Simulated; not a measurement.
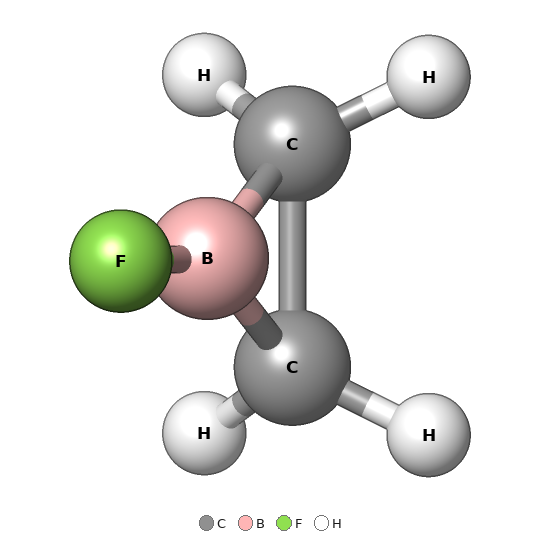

A ball-and-stick model of a molecule.

The computed structure is the end point of a PBE0-D4/def2-TZVP optimisation. No frequency run is at hand to confirm it as a minimum.

Describe the molecule.

The molecule is C₂H₄BF. The point group is C2v.

Time and hardware: the PBE0-D4/def2-TZVP run behind this (8 atoms in its input) needed 13 s (wall time) on 2 threads of Arm Neoverse V2. The host was shared, and the program was a development build.
